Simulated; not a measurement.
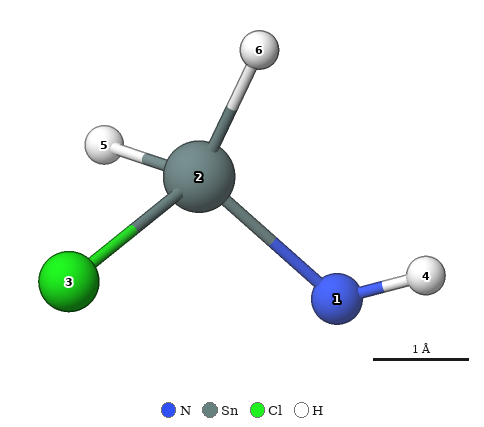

The input geometry (ball-and-stick view, seen at a tilt; atoms are numbered from 1 in the order of the input). Sticks mark near contacts. Bond lengths as drawn: Cl–Sn 2.34 Å, H–N 1.01 Å, H–Sn 1.70 Å and N–Sn 2.00 Å.

# Geometry relaxation, with input and output: SnNH3Cl

The run: geometry relaxation of SnNH3Cl, multiplicity 2. Method and program: B3LYP/def2-SVP, UKS, core potentials def2-SVP.

Figures and captions count atoms from 1; the log counts them from 0 in places.

Input
```yaml
crystal:
  periodic: [false, false, false]
  atoms:
    - {symbol: "N", position_ang: [-0.972800, -0.020100, -0.835200]}
    - {symbol: Sn, position_ang: [0.562300, 0.041400, 0.449100]}
    - {symbol: Cl, position_ang: [0.846400, -2.133500, 1.251000]}
    - {symbol: H, position_ang: [-0.756400, 0.165200, -1.803000]}
    - {symbol: H, position_ang: [0.172800, 0.976800, 1.814600]}
    - {symbol: H, position_ang: [2.012400, 0.416800, -0.355700]}
basis:
  gaussian: {orbitals: def2-SVP}
magnetization: {spin_polarized: true, initial_magnetization: 1}
hamiltonian: {xc: {name: B3LYP}}
relax: {}
```

Run as:
```bash
dft run input.yaml --threads 1 --pin off --max-ram 3480MiB --events-out events.jsonl --progress --plain --runs-dir runs
```

The program's output
```
The last accepted step is kept in runs//last_step.txt (removed where the run ends without a failure and the disk answers)
Functional definition: B3LYP
  name "B3LYP"
  parameter a0 = 0.2
  parameter ax = 0.72
  parameter ac = 0.81
  exchange = (1 - a0 - ax)*slater_x + ax*b88_x + a0*exact_x
  correlation = (1 - ac)*vwn_rpa_c + ac*lyp_c
861 factors; integrals over basis functions are off by at most 3.5e-4 eV
mean field evaluation 1: about -19871.0088 eV, gradient 5.2e1 eV
mean field evaluation 2: about -19738.8292 eV, gradient 1.1e2 eV
mean field evaluation 4: about -19887.5486 eV, gradient 1.1e1 eV
mean field evaluation 8: about -19888.5738 eV, gradient 3.5e-1 eV
mean field evaluation 16: about -19888.6037 eV, gradient 6.9e-3 eV
mean field -19888.60366188 eV, -730.8927035944 hartree, gradient 3.2e-5 eV, S^2 0.753740; 2 other end points of the search recorded, 0 dependent functions left out
the calculation of the forces begins
reference -19888.60390325 eV, -730.8927124645 hartree; 25, 24 occupied and 48, 49 virtual orbitals, 861 factors
relax step   1: F+E_penalty+E_count = -19888.60366188 eV  Δ(F+E_penalty+E_count) = +0.000e0 eV  max|allowed force component| = 1.763e0 eV/Å  Δτ_max = 0.0000 Å  (52 SCF iters, accepted)
these checks for a lower state are left out or cut short: starts, cluster_reference, orbital_swaps, neighbouring_geometries, increment
861 factors; integrals over basis functions are off by at most 3.5e-4 eV
mean field evaluation 32: about -19888.6322 eV, gradient 4.8e0 eV
mean field -19888.72152549 eV, -730.8970350022 hartree, gradient 2.5e-5 eV, S^2 0.754531; 0 other end points of the search recorded, 0 dependent functions left out
[... from here on the field's lines of each further geometry are left out, up to the last ...]
relax step   2: F+E_penalty+E_count = -19888.72152549 eV  Δ(F+E_penalty+E_count) = -1.179e-1 eV  max|allowed force component| = 3.870e-1 eV/Å  Δτ_max = 0.1819 Å  (37 SCF iters, accepted)
relax step   3: F+E_penalty+E_count = -19888.73892580 eV  Δ(F+E_penalty+E_count) = -1.740e-2 eV  max|allowed force component| = 6.398e-2 eV/Å  Δτ_max = 0.0569 Å  (37 SCF iters, accepted)
relax step   4: F+E_penalty+E_count = -19888.73953488 eV  Δ(F+E_penalty+E_count) = -6.091e-4 eV  max|allowed force component| = 2.366e-1 eV/Å  Δτ_max = 0.0637 Å  (38 SCF iters, accepted)
relax step   5: F+E_penalty+E_count = -19888.74347591 eV  Δ(F+E_penalty+E_count) = -3.941e-3 eV  max|allowed force component| = 4.347e-1 eV/Å  Δτ_max = 0.0809 Å  (37 SCF iters, accepted)
relax step   6: F+E_penalty+E_count = -19888.74729374 eV  Δ(F+E_penalty+E_count) = -3.818e-3 eV  max|allowed force component| = 7.471e-1 eV/Å  Δτ_max = 0.1049 Å  (38 SCF iters, accepted)
relax step   7: F+E_penalty+E_count = -19888.74273105 eV  Δ(F+E_penalty+E_count) = +4.563e-3 eV  max|allowed force component| = 1.141e0 eV/Å  Δτ_max = 0.1575 Å  (42 SCF iters, rejected (line search))
relax step   8: F+E_penalty+E_count = -19888.76581698 eV  Δ(F+E_penalty+E_count) = -1.852e-2 eV  max|allowed force component| = 1.939e-1 eV/Å  Δτ_max = 0.0788 Å  (38 SCF iters, accepted)
relax step   9: F+E_penalty+E_count = -19888.77986145 eV  Δ(F+E_penalty+E_count) = -1.404e-2 eV  max|allowed force component| = 2.136e-1 eV/Å  Δτ_max = 0.1000 Å  (37 SCF iters, accepted)
relax step  10: F+E_penalty+E_count = -19888.80209943 eV  Δ(F+E_penalty+E_count) = -2.224e-2 eV  max|allowed force component| = 3.076e-1 eV/Å  Δτ_max = 0.1500 Å  (41 SCF iters, accepted)
relax step  11: F+E_penalty+E_count = -19888.82935756 eV  Δ(F+E_penalty+E_count) = -2.726e-2 eV  max|allowed force component| = 1.705e-1 eV/Å  Δτ_max = 0.2000 Å  (40 SCF iters, accepted)
relax step  12: F+E_penalty+E_count = -19888.82427338 eV  Δ(F+E_penalty+E_count) = +5.084e-3 eV  max|allowed force component| = 2.573e-1 eV/Å  Δτ_max = 0.1604 Å  (41 SCF iters, rejected (line search))
relax step  13: F+E_penalty+E_count = -19888.83634918 eV  Δ(F+E_penalty+E_count) = -6.992e-3 eV  max|allowed force component| = 8.717e-2 eV/Å  Δτ_max = 0.0802 Å  (37 SCF iters, accepted)
relax step  14: F+E_penalty+E_count = -19888.84005951 eV  Δ(F+E_penalty+E_count) = -3.710e-3 eV  max|allowed force component| = 1.824e-2 eV/Å  Δτ_max = 0.0876 Å  (37 SCF iters, accepted)
relax step  15: F+E_penalty+E_count = -19888.83657616 eV  Δ(F+E_penalty+E_count) = +3.483e-3 eV  max|allowed force component| = 2.137e-1 eV/Å  Δτ_max = 0.0611 Å  (38 SCF iters, rejected (line search))
relax step  16: F+E_penalty+E_count = -19888.84048994 eV  Δ(F+E_penalty+E_count) = -4.304e-4 eV  max|allowed force component| = 4.775e-3 eV/Å  Δτ_max = 0.0289 Å  (38 SCF iters, accepted)
relax step  17: F+E_penalty+E_count = -19888.84052669 eV  Δ(F+E_penalty+E_count) = -3.675e-5 eV  max|allowed force component| = 1.508e-2 eV/Å  Δτ_max = 0.0138 Å  (32 SCF iters, accepted)
relax step  18: F+E_penalty+E_count = -19888.84052781 eV  Δ(F+E_penalty+E_count) = -1.119e-6 eV  max|allowed force component| = 1.152e-2 eV/Å  Δτ_max = 0.0023 Å  (30 SCF iters, accepted)
the calculation of the forces begins
reference -19888.84077415 eV, -730.9014173094 hartree; 25, 24 occupied and 48, 49 virtual orbitals, 861 factors
relax step  19: F+E_penalty+E_count = -19888.84053279 eV  Δ(F+E_penalty+E_count) = -4.988e-6 eV  max|allowed force component| = 3.295e-4 eV/Å  Δτ_max = 0.0011 Å  (27 SCF iters, accepted)
861 factors; integrals over basis functions are off by at most 4.2e-4 eV
mean field evaluation 160: about -19888.8244 eV, gradient 7.4e-2 eV
```

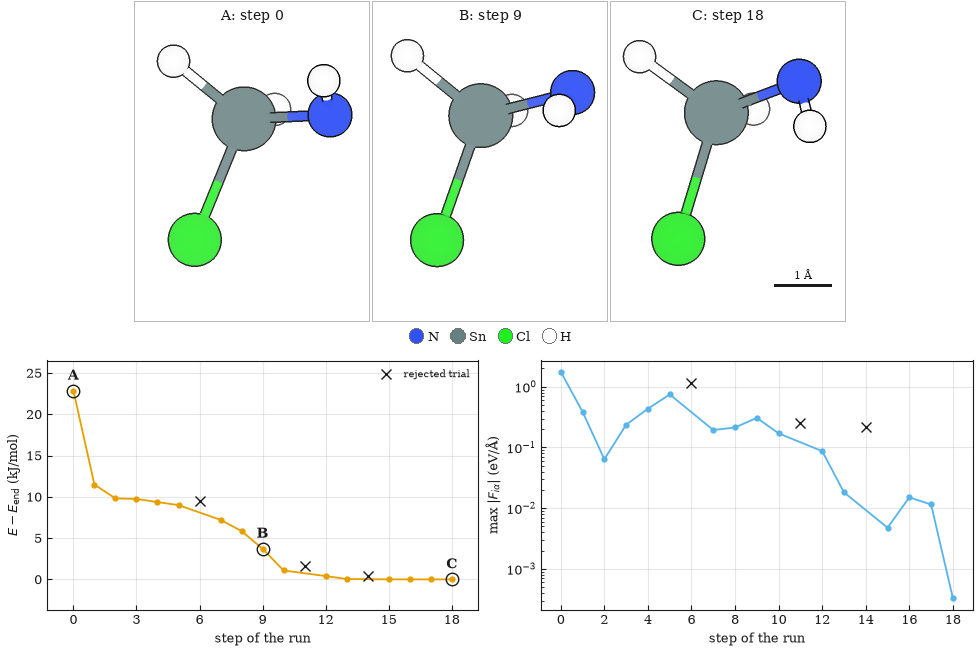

Frames of the relaxation (ball-and-stick view, seen at a tilt) above the curves, on which the letters mark them (the first geometry is step 0 here and step 1 in the log).

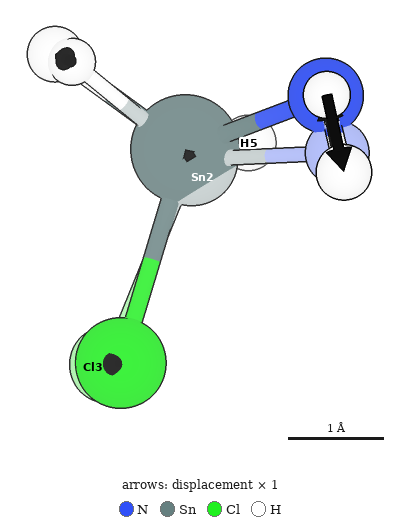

Start (faint) and end (solid) with the displacements as black arrows, at true length (ball-and-stick view, seen at a tilt). The two geometries are laid on each other by the best rigid fit. The energy falls by 22.9 kJ/mol in 18 geometry steps. Largest force component: 1.8 eV/Å at the start, 0.00033 eV/Å at the end. The line search rejected the trial steps at points 6, 11, 14 (counted from 0) and went back. The largest move after the best rigid fit is that of H4, 0.84 Å. By element the largest moves are H 0.84 Å, N 0.62 Å, Cl 0.30 Å, Sn 0.13 Å. Among the contacts that change: N1–Sn2 2.002 → 2.086 Å, Sn2–Cl3 2.335 → 2.384 Å, N1–H4 1.009 → 1.036 Å, Sn2–H5 1.700 → 1.714 Å. Among the angles that change: Sn2–N1–H4 116.4° → 108.2°, N1–Sn2–Cl3 106.6° → 110.4°, N1–Sn2–H5 110.9° → 108.4°. (Atoms are counted from 1 in the order of the input.)

```
mean field -19888.84053279 eV, -730.9014084399 hartree, gradient 3.1e-5 eV, S^2 0.754772; 3 other end points of the search recorded, 0 dependent functions left out
the calculation of the forces begins
reference -19888.84077415 eV, -730.9014173094 hartree; 25, 24 occupied and 48, 49 virtual orbitals, 861 factors
Total energy: -19888.84077415 eV, -730.9014173094 hartree
Atom 0 at    -0.727028     0.439139    -1.122554 Å, force    -0.000014     0.000095     0.000157 eV/Å
Atom 1 at     0.647474     0.124615     0.414348 Å, force    -0.000059     0.000329    -0.000096 eV/Å
Atom 2 at     0.784048    -2.195272     0.945146 Å, force     0.000126    -0.000026     0.000203 eV/Å
Atom 3 at    -1.123058    -0.478606    -1.396622 Å, force     0.000131     0.000059    -0.000111 eV/Å
Atom 4 at     0.088305     0.939469     1.815143 Å, force    -0.000095    -0.000209     0.000002 eV/Å
Atom 5 at     2.194959     0.617255    -0.134660 Å, force    -0.000090    -0.000248    -0.000156 eV/Å
Dipole moment:     0.038865     0.208340     0.008113 e Å
```

Trajectory as extended XYZ (Å, eV, eV/Å), 19 frames, from step=1 to step=19
```
6
Properties=species:S:1:pos:R:3:forces:R:3 step=1 energy=-19888.60366
N    -0.9728   -0.0201   -0.8352   -1.7625  -0.3243   0.2312
Sn    0.5623    0.0414    0.4491    1.0464   0.3951   0.4813
Cl    0.8464   -2.1335    1.2510   -0.0013  -0.5646   0.1581
H    -0.7564    0.1652   -1.8030    0.4419   0.2085  -0.9047
H     0.1728    0.9768    1.8146   -0.0934   0.1408   0.0488
H     2.0124    0.4168   -0.3557    0.3689   0.1445  -0.0146
6
Properties=species:S:1:pos:R:3:forces:R:3 step=2 energy=-19888.72153
N    -1.0635   -0.0507   -0.8086   -0.3063  -0.0908   0.2232
Sn    0.6090    0.0334    0.4213    0.3870   0.0198   0.1572
Cl    0.8195   -2.2080    1.2125   -0.0018   0.1940  -0.0599
H    -0.8147    0.1538   -1.7832    0.1738   0.0690  -0.3652
H     0.1596    1.0431    1.7375    0.0157  -0.0752   0.0038
H     2.1548    0.4750   -0.2586   -0.2684  -0.1167   0.0409
6
Properties=species:S:1:pos:R:3:forces:R:3 step=3 energy=-19888.73893
N    -1.0735   -0.0262   -0.8167   -0.0640   0.0236  -0.0417
Sn    0.6022    0.0504    0.4347    0.0387  -0.0088   0.0540
Cl    0.8286   -2.1816    1.2110   -0.0014   0.0083  -0.0047
H    -0.7723    0.1295   -1.7970    0.0428  -0.0202   0.0212
H     0.1657    1.0221    1.7798    0.0219  -0.0162  -0.0228
H     2.1139    0.4525   -0.2911   -0.0381   0.0133  -0.0061
6
Properties=species:S:1:pos:R:3:forces:R:3 step=4 energy=-19888.73954
N    -1.0872   -0.0034   -0.8152   -0.0437   0.0212   0.1424
Sn    0.5902    0.0484    0.4380    0.0131   0.0716   0.0477
Cl    0.8124   -2.1855    1.1870    0.0157  -0.0792   0.0309
H    -0.7308    0.0842   -1.7800    0.0157  -0.0138  -0.2366
H     0.1927    1.0267    1.7815   -0.0343   0.0090   0.0752
H     2.0875    0.4762   -0.2905    0.0335  -0.0087  -0.0597
6
Properties=species:S:1:pos:R:3:forces:R:3 step=5 energy=-19888.74348
N    -1.0922    0.0737   -0.8158    0.2283  -0.0102  -0.4347
Sn    0.5843    0.0554    0.4515   -0.0498   0.1079  -0.0159
Cl    0.8195   -2.1876    1.1697   -0.0076  -0.0900   0.0273
H    -0.7102    0.0068   -1.7917   -0.2189  -0.0145   0.4020
H     0.1955    1.0190    1.8086   -0.0187  -0.0092   0.0671
H     2.0679    0.4792   -0.3015    0.0668   0.0160  -0.0459
6
Properties=species:S:1:pos:R:3:forces:R:3 step=6 energy=-19888.74729
N    -1.0763    0.1350   -0.8164    0.2989  -0.1237  -0.7471
Sn    0.5898    0.0784    0.4615   -0.0682   0.0784  -0.0519
Cl    0.7919   -2.1878    1.1220    0.0105  -0.0766   0.0382
H    -0.7112   -0.0978   -1.7836   -0.3055   0.1235   0.7310
H     0.2012    1.0164    1.8377   -0.0008  -0.0246   0.0459
H     2.0692    0.5025   -0.3005    0.0650   0.0231  -0.0160
6
Properties=species:S:1:pos:R:3:forces:R:3 step=7 energy=-19888.74273 accepted=F
N    -1.0511    0.2851   -0.8568    0.5313  -0.6748  -1.1411
Sn    0.5789    0.0726    0.4559   -0.0297   0.2258   0.0419
Cl    0.8159   -2.1901    1.1139   -0.0328  -0.1251  -0.0067
H    -0.7371   -0.2221   -1.7533   -0.5006   0.5739   1.0777
H     0.1963    0.9846    1.8495   -0.0063  -0.0164   0.0707
H     2.0618    0.5166   -0.2884    0.0381   0.0166  -0.0426
6
Properties=species:S:1:pos:R:3:forces:R:3 step=8 energy=-19888.76582
N    -1.0615    0.1853   -0.8426    0.1018   0.0076  -0.1822
Sn    0.5883    0.0980    0.4527   -0.0134  -0.0252   0.0279
Cl    0.7785   -2.1794    1.1051    0.0051  -0.0209  -0.0081
H    -0.7321   -0.1716   -1.7654   -0.0860   0.0120   0.1939
H     0.2102    0.9941    1.8617   -0.0168  -0.0010  -0.0189
H     2.0813    0.5201   -0.2907    0.0094   0.0276  -0.0125
6
Properties=species:S:1:pos:R:3:forces:R:3 step=9 energy=-19888.77986
N    -1.0293    0.2612   -0.8658    0.1186  -0.0263  -0.1762
Sn    0.5998    0.1022    0.4502   -0.0498  -0.0180  -0.0128
Cl    0.7772   -2.1843    1.0826    0.0073  -0.0070  -0.0212
H    -0.7811   -0.2541   -1.7374   -0.0497   0.0368   0.2136
H     0.1960    0.9824    1.8602   -0.0026   0.0030   0.0065
H     2.1021    0.5392   -0.2689   -0.0238   0.0116  -0.0100
6
Properties=species:S:1:pos:R:3:forces:R:3 step=10 energy=-19888.80210
N    -0.9518    0.3724   -0.9302    0.1215  -0.2246  -0.2610
Sn    0.5986    0.0985    0.4543    0.1064   0.0847  -0.1080
Cl    0.7857   -2.1958    1.0621   -0.0083  -0.0002  -0.0326
H    -0.8525   -0.3567   -1.6741   -0.0598   0.1944   0.3076
H     0.1757    0.9647    1.8675   -0.0022  -0.0104   0.0161
H     2.1090    0.5634   -0.2589   -0.1576  -0.0439   0.0780
6
Properties=species:S:1:pos:R:3:forces:R:3 step=11 energy=-19888.82936
N    -0.8252    0.4474   -1.0265   -0.0229  -0.1705  -0.1273
Sn    0.6171    0.1061    0.4385   -0.0061   0.0656   0.0786
Cl    0.7930   -2.1988    1.0164   -0.0180  -0.0011  -0.0345
H    -0.9808   -0.4404   -1.5456   -0.0253   0.1164   0.0886
H     0.1336    0.9465    1.8516    0.0109  -0.0212  -0.0105
H     2.1270    0.5858   -0.2137    0.0614   0.0107   0.0050
6
Properties=species:S:1:pos:R:3:forces:R:3 step=12 energy=-19888.82427 accepted=F
N    -0.7515    0.4113   -1.0955    0.0007   0.2503  -0.0168
Sn    0.6470    0.1420    0.4324   -0.1206  -0.2573  -0.1570
Cl    0.7792   -2.1823    0.9528    0.0268  -0.0084   0.0392
H    -1.1210   -0.4782   -1.4774    0.1552  -0.0594   0.1892
H     0.1153    0.9458    1.8493   -0.0205   0.0307  -0.0490
H     2.1956    0.6080   -0.1408   -0.0416   0.0440  -0.0058
6
Properties=species:S:1:pos:R:3:forces:R:3 step=13 energy=-19888.83635
N    -0.7924    0.4468   -1.0629    0.0224  -0.0872  -0.0217
Sn    0.6285    0.1135    0.4311   -0.0201   0.0582  -0.0155
Cl    0.7858   -2.1985    0.9846   -0.0094  -0.0044  -0.0153
H    -1.0375   -0.4651   -1.4945   -0.0029   0.0548   0.0496
H     0.1239    0.9484    1.8395   -0.0078  -0.0167   0.0024
H     2.1563    0.6016   -0.1770    0.0177  -0.0048   0.0005
6
Properties=species:S:1:pos:R:3:forces:R:3 step=14 energy=-19888.84006
N    -0.7456    0.4413   -1.1007   -0.0078   0.0100  -0.0182
Sn    0.6421    0.1219    0.4216   -0.0018   0.0039  -0.0072
Cl    0.7818   -2.1966    0.9560    0.0019  -0.0014   0.0003
H    -1.0952   -0.4770   -1.4297   -0.0002  -0.0068   0.0140
H     0.1001    0.9435    1.8240   -0.0024  -0.0035   0.0069
H     2.1816    0.6137   -0.1503    0.0103  -0.0022   0.0044
6
Properties=species:S:1:pos:R:3:forces:R:3 step=15 energy=-19888.83658 accepted=F
N    -0.7287    0.4489   -1.1378    0.0711  -0.0194   0.0846
Sn    0.6397    0.1177    0.4043    0.0986   0.2137   0.0669
Cl    0.7858   -2.1927    0.9432   -0.0180  -0.0812  -0.0053
H    -1.1165   -0.4808   -1.3726   -0.1126  -0.0664  -0.1121
H     0.0898    0.9361    1.8108   -0.0073  -0.0247  -0.0284
H     2.1946    0.6174   -0.1270   -0.0319  -0.0221  -0.0057
6
Properties=species:S:1:pos:R:3:forces:R:3 step=16 energy=-19888.84049
N    -0.7343    0.4399   -1.1155   -0.0006  -0.0019  -0.0048
Sn    0.6456    0.1245    0.4162   -0.0002   0.0034  -0.0002
Cl    0.7818   -2.1951    0.9473    0.0013  -0.0025   0.0005
H    -1.1129   -0.4800   -1.4070    0.0004   0.0032   0.0045
H     0.0932    0.9409    1.8186   -0.0017  -0.0012   0.0003
H     2.1913    0.6164   -0.1389    0.0009  -0.0011  -0.0003
6
Properties=species:S:1:pos:R:3:forces:R:3 step=17 energy=-19888.84053
N    -0.7275    0.4390   -1.1222    0.0078   0.0149   0.0062
Sn    0.6475    0.1250    0.4145   -0.0014  -0.0001  -0.0010
Cl    0.7832   -2.1951    0.9446    0.0007   0.0004   0.0005
H    -1.1216   -0.4790   -1.3963   -0.0080  -0.0151  -0.0061
H     0.0882    0.9395    1.8156    0.0012  -0.0001  -0.0008
H     2.1948    0.6172   -0.1354   -0.0004   0.0001   0.0012
6
Properties=species:S:1:pos:R:3:forces:R:3 step=18 energy=-19888.84053
N    -0.7264    0.4391   -1.1230   -0.0051  -0.0115  -0.0030
Sn    0.6476    0.1243    0.4143    0.0003   0.0008   0.0000
Cl    0.7840   -2.1958    0.9448    0.0001   0.0026   0.0000
H    -1.1238   -0.4787   -1.3959    0.0045   0.0109   0.0024
H     0.0884    0.9399    1.8146   -0.0011  -0.0013   0.0015
H     2.1950    0.6178   -0.1340    0.0013  -0.0015  -0.0010
6
Properties=species:S:1:pos:R:3:forces:R:3 step=19 energy=-19888.84053
N    -0.7270    0.4391   -1.1226    0.0000   0.0001   0.0002
Sn    0.6475    0.1246    0.4143   -0.0001   0.0003  -0.0001
Cl    0.7840   -2.1953    0.9451    0.0001   0.0000   0.0002
H    -1.1231   -0.4786   -1.3966    0.0001   0.0001  -0.0001
H     0.0883    0.9395    1.8151   -0.0001  -0.0002   0.0000
H     2.1950    0.6173   -0.1347   -0.0001  -0.0002  -0.0002
```

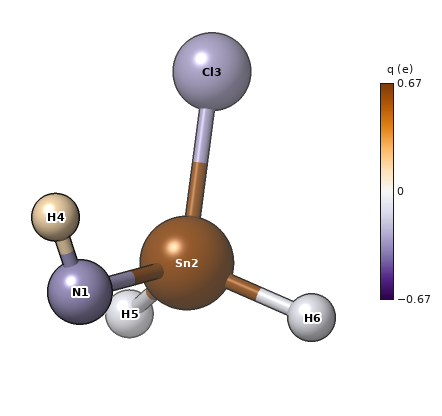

Mulliken charges, as the colour of each atom (ball-and-stick view, seen at an oblique angle; atoms are numbered from 1 in the order of the input). By element: N −0.32, Sn +0.64, Cl −0.31 and H −0.08 to +0.14 e.

Results in brief

```csv
quantity,value
outcome,converged
total energy,−730.901417 hartree
basis functions,73
largest force,0.000 eV/Å
⟨S²⟩,0.755
SCF solution under orbital rotations,stable
dipole moment,1.02 D
hardware,"1 thread of Arm Neoverse V1, 112 GiB of memory available, shared host"
wall time,2 min
peak memory,0.2 GiB
```
